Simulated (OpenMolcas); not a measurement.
Single-point calculation of CuF (part 1 of 2)

System: CuF, SMILES [F][Cu].
Method: CCSD(T)/ANO-S-VDZ, RHF (OpenMolcas 26.06).

The geometry comes from this level: GFN2-xTB.

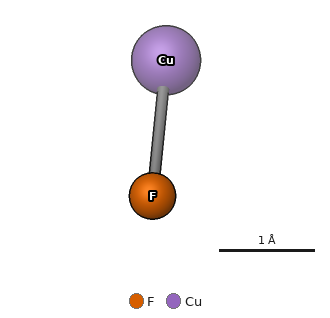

Fig. 1: The input geometry (ball-and-stick view, seen at an oblique angle). Sticks mark near contacts. Bond lengths as drawn: Cu–F 1.72 Å.

**Input**
```
&GATEWAY
  Coord=struct.xyz
  Basis=ANO-S-VDZ
  Group=NoSym

&SEWARD

&SCF
  PrOrbitals=0

&RASSCF
  FileOrb=$Project.ScfOrb
  Spin=1
  Nactel=0 0 0
  Inactive=19
  Ras2=0
  OutOrbitals=Canonical
  OrbListing=Nothing

&MOTRA
  JobIph
  Frozen=6

&CCSDT
  CCT
  Triples=2
  Iterations=50
  Extrapolation=5 4
```

**File struct.xyz**
```
2

F      0.730430    -0.261570     0.366750
Cu    -0.730430     0.261570    -0.366750
```

Hardware: 1 thread of AMD EPYC (Zen 3), 16 GiB of memory available, shared host.

Command:
```bash
export MOLCAS_MEM=1860
pymolcas job.input > job.log
```

**Output**
```
--- Start Module: gateway ---

                                              &GATEWAY

                       available to each process: 1.9 GB of memory, 1 thread

++    Symmetry information:
      ---------------------

                    Character Table for C1

                             E
                    a        1  x, y, xy, Rz, z, xz, Ry, yz, Rx, I
--

++    Basis set information:
      ----------------------

      Basis set label: F.ANO-S...3S2P.

      Electronic valence basis set:
      ------------------
      Associated Effective Charge   9.000000 au
      Associated Actual Charge      9.000000 au
      Nuclear Model: Point charge

      Shell  nPrim  nBasis  Cartesian Spherical Contaminant
         s      10       3        X
         p       6       2        X

      Basis set label: CU.ANO-S...5S4P2D.

      Electronic valence basis set:
      ------------------
      Associated Effective Charge  29.000000 au
      Associated Actual Charge     29.000000 au
      Nuclear Model: Point charge

      Shell  nPrim  nBasis  Cartesian Spherical Contaminant
         s      17       5        X
         p      12       4        X
         d       9       2                 X
--

++    Molecular structure info:
      -------------------------

                    ************************************************
                    **** Cartesian Coordinates / bohr, angstrom ****
                    ************************************************

     Center  Label                x              y              z                     x              y              z
        1      F1               1.380313      -0.494296       0.693057              0.730430      -0.261570       0.366750
        2      CU2             -1.380313       0.494296      -0.693057             -0.730430       0.261570      -0.366750
--

            Nuclear Potential Energy             80.47098176 au

--- Stop Module: gateway /rc=_RC_ALL_IS_WELL_ ---

--- Start Module: seward ---

                                              &SEWARD

                       available to each process: 1.9 GB of memory, 1 thread

               SEWARD will generate:
                  Multipole Moment integrals up to order  2
                  Kinetic Energy integrals
                  Nuclear Attraction integrals (point charge)
                  One-Electron Hamiltonian integrals
                  Velocity integrals
                  Orbital angular momentum around ( -0.7401   0.2650  -0.3716 )
                  Velocity quadrupole around ( -0.7401   0.2650  -0.3716 )
                  Two-Electron Repulsion integrals

                   Integrals are discarded if absolute value <: 1.00E-14
                   Integral cutoff threshold is set to       <: 1.00E-16

            Nuclear Potential Energy             80.47098176 au

      Basis set specifications :
      Symmetry species         a
      Basis functions           36

--- Stop Module: seward /rc=_RC_ALL_IS_WELL_ ---
--- Module seward spent 1 second ---

--- Start Module: scf ---

                                                &SCF

                       available to each process: 1.9 GB of memory, 1 thread

++    Input section:
      --------------

      Header of the integral files:

      Cartesian coordinates in angstrom:
      -----------------------------------------------------
      No.  Label        X            Y            Z
      -----------------------------------------------------
       1   F1         0.73043000  -0.26157000   0.36675000
       2   CU2       -0.73043000   0.26157000  -0.36675000
      -----------------------------------------------------
      Nuclear repulsion energy =   80.47098176
--

++    Orbital specifications:
      -----------------------

      Symmetry species               1
                                     a
      Frozen orbitals                0
      Occupied orbitals             19
      Secondary orbitals            17
      Deleted orbitals               0
      Total number of orbitals      36
      Number of basis functions     36
--

      Molecular charge                           0.000

++    Optimization specifications:
      ----------------------------

      SCF Algorithm: Conventional
      Minimized density differences are used
      Number of density matrices in core                 5
      Maximum number of NDDO SCF iterations            400
      Maximum number of HF SCF iterations              400
      Threshold for SCF energy change             1.00E-09
      Threshold for density matrix                1.00E-04
      Threshold for Fock matrix                   1.50E-04
      Threshold for linear dependence             1.00E-09
      Threshold at which DIIS is turned on        1.50E-01
      Maximum depth in the DIIS procedure                5
      Maximum depth in the BFGS Hessian update          30
      Threshold at which QNR/C2DIIS is turned on  7.50E-02
      Threshold for Norm(delta) (QNR/C2DIIS)      1.00E-03
      All orbitals punched on: SCFORB
--

      Input vectors read from INPORB
      Orbital file label: *Guess orbitals

++ Convergence information
                                   SCF        iterations: Energy and convergence statistics

Iter     Tot. SCF        One-elec.       Two-elec.     Energy      Max Dij or  Max Fij      DNorm      TNorm      AccCon     Time
         Energy          Energy          Energy        Change      Delta Norm                                                in Sec.

 The total and one-electron energies are shifted by a value of      1000. a.u.

   1  -738.282336029 -1599.058494068   780.305176284   0.00E+00    2.18E-01*   1.53E-01*    8.77E+00   2.24E+02   None         0.
   2  -738.325725786 -1581.943067989   763.146360448  -4.34E-02*   3.88E-02*   7.98E-02*    1.19E+00   2.22E+02   EDIIS        0.
   3  -738.423205796 -1593.748564705   774.854377153  -9.75E-02*   3.22E-02*   2.16E-02*    2.83E-01   2.24E+02   c2DIIS       0.
   4  -738.429242923 -1590.263222987   771.362998308  -6.04E-03*   2.67E-02*   1.41E-02*    1.43E-01   2.23E+02   QNRc2DIIS    0.
   5  -738.429344094 -1591.852338014   772.952012164  -1.01E-04*   1.39E-02*   1.59E-02*    7.14E-02   2.24E+02   QNRc2DIIS    0.
   6  -738.430794110 -1590.767381477   771.865605611  -1.45E-03*   9.16E-03*   2.04E-03*    9.39E-03   2.23E+02   QNRc2DIIS    0.
   7  -738.430875144 -1590.933418182   772.031561283  -8.10E-05*   9.38E-03*   2.38E-03*    3.37E-03   2.24E+02   QNRc2DIIS    0.
   8  -738.430953330 -1590.785090463   771.883155377  -7.82E-05*   3.79E-03*   5.37E-04*    2.14E-03   2.23E+02   QNRc2DIIS    0.
   9  -738.430959444 -1590.782350526   771.880409325  -6.11E-06*   1.24E-04    9.71E-05     1.30E-03   2.23E+02   QNRc2DIIS    0.
  10  -738.430959504 -1590.778377836   771.876436576  -6.00E-08*   5.17E-05    2.81E-05     2.33E-04   2.23E+02   QNRc2DIIS    0.
  11  -738.430959510 -1590.778387062   771.876445796  -5.58E-09*   1.47E-05    4.38E-06     4.97E-05   2.23E+02   QNRc2DIIS    0.
  12  -738.430959510 -1590.778606686   771.876665419  -3.23E-10    2.35E-06    1.02E-06     1.41E-04   2.23E+02   QNRc2DIIS    0.

       Convergence after  12 Iterations
--

 *****************************************************************************************************************************
 *                                             SCF/KS-DFT Program, Final results                                             *
 *                                                       Final Results                                                       *
 *****************************************************************************************************************************

::    Total SCF energy                              -1738.4309595103
      One-electron energy                           -2590.7786066856
      Two-electron energy                             771.8766654194
      Nuclear repulsion energy                         80.4709817558
      Kinetic energy (interpolated)                  1738.7650587095
      Virial theorem                                    0.9998078526
      Total spin, S(S+1)                                0.0000000000
      Total spin, S                                     0.0000000000
      Max non-diagonal density matrix element           0.0000026201
      Max non-diagonal Fock matrix element              0.0000003309

      No orbitals printed

++    Molecular charges:
      ------------------

      Mulliken charges per centre
      ---------------------------

                F1      CU2
      Total    9.7950 28.2050

      N-E     -0.7950  0.7950

      Total electronic charge=   38.000000

      Total            charge=   -0.000000
--

++    Static properties:
      ------------------

      LoProp Charges per center

                   F1       CU2
      Nuclear      9.0000  29.0000
      Electronic  -9.8444 -28.1556

      Total       -0.8444   0.8444
--

++    Natural Bond Order analysis
      ---------------------------
      Based on LoProp computed density
      -------------------------------------------------------------------------------------
      Atom A       Atom B       Bond Order
      -------------------------------------------------------------------------------------
      NBO located      0.906 non-bonded electrons on atom F1
      NBO located      1.000 non-bonded electrons on atom F1
      NBO located      1.017 non-bonded electrons on atom F1
      NBO located      1.012 non-bonded electrons on atom F1
      NBO located      0.992 non-bonded electrons on atom CU2
      NBO located      1.010 non-bonded electrons on atom CU2
      NBO located      1.008 non-bonded electrons on atom CU2
      NBO located      0.996 non-bonded electrons on atom CU2
      NBO located      1.001 non-bonded electrons on atom CU2
      NBO located      0.999 non-bonded electrons on atom CU2
      NBO located      0.999 non-bonded electrons on atom CU2
      NBO located      1.000 non-bonded electrons on atom CU2
      NBO located      1.000 non-bonded electrons on atom CU2
      NBO located      1.000 non-bonded electrons on atom CU2
      NBO located      1.000 non-bonded electrons on atom CU2
      NBO located      1.000 non-bonded electrons on atom CU2
      NBO located      1.000 non-bonded electrons on atom CU2
      The remaining    2.136 electrons are to be considered as diffuse
--

++    Molecular properties:
      ---------------------

      Charge (e):
                      =   -0.0000
      Dipole Moment (debye):
      Origin of the operator (angstrom)=   -0.3917    0.1403   -0.1967
                   X= -5.7602E+00               Y=  2.0627E+00               Z= -2.8922E+00           Total=  6.7675E+00
      Quadrupole Moment (debye*angstrom):
      Origin of the operator (angstrom)=   -0.3917    0.1403   -0.1967
                  XX= -1.9592E+01              XY=  1.3400E+00              XZ= -1.8788E+00              YY= -1.6330E+01
                  YZ=  6.7280E-01              ZZ= -1.6794E+01
      In traceless form (debye*angstrom)
                  XX= -3.0303E+00              XY=  2.0100E+00              XZ= -2.8182E+00              YY=  1.8628E+00
                  YZ=  1.0092E+00              ZZ=  1.1675E+00
--

--- Stop Module: scf /rc=_RC_ALL_IS_WELL_ ---
--- Module scf spent 1 second ---

--- Start Module: rasscf ---

                                              &RASSCF

                       available to each process: 1.9 GB of memory, 1 thread

      Header of the ONEINT file:
      --------------------------

      OrdInt status: non-squared

      Cartesian coordinates in angstrom:
      -----------------------------------------------------
      No.  Label        X            Y            Z
      -----------------------------------------------------
       1   F1         0.73043000  -0.26157000   0.36675000
       2   CU2       -0.73043000   0.26157000  -0.36675000
      -----------------------------------------------------
      Nuclear repulsion energy =   80.47098176

++    Wave function specifications:
      -----------------------------

      Number of closed shell electrons          38
      Number of electrons in active shells       0
      Max number of holes in RAS1 space          0
      Max nr of electrons in RAS3 space          0
      Number of inactive orbitals               19
      Number of active orbitals                  0
      Number of secondary orbitals              17
      Spin quantum number                      0.0
      State symmetry                             1
--

++    Orbital specifications:
      -----------------------

      Symmetry species                           1
                                                 a
      Frozen orbitals                            0
      Inactive orbitals                         19
      Active orbitals                            0
      RAS1 orbitals                              0
      RAS2 orbitals                              0
      RAS3 orbitals                              0
      Secondary orbitals                        17
      Deleted orbitals                           0
      Number of basis functions                 36
--

++    CI expansion specifications:
      ----------------------------

      Number of CSFs                             1
      Number of spin combinations                1
      Number of determinants                     1
      Number of root(s) required                 1
      Root chosen for geometry opt.              1
      CI root used                               1

      highest root included in the CI            1
      max. size of the explicit Hamiltonian      1
--

++    Optimization specifications:
      ----------------------------

      RASSCF algorithm: Conventional
      Maximum number of macro iterations       200
      Maximum number of SX iterations          100
      Threshold for RASSCF energy            1.000E-08
      Threshold for max MO rotation          1.000E-01
      Threshold for max BLB element          1.000E-04
      Level shift parameter                  5.000E-01
      Make Quasi-Newton update
--

      The MO-coefficients are taken from the file:
      job.ScfOrb
      Title: SCF orbitals

      Total molecular charge    0.00
```

Timing: the OpenMolcas run behind this (2 atoms in its input) took 6.3 s on one thread of AMD EPYC 7R43 (Zen 3). The machine was shared with other jobs, which can slow a run.
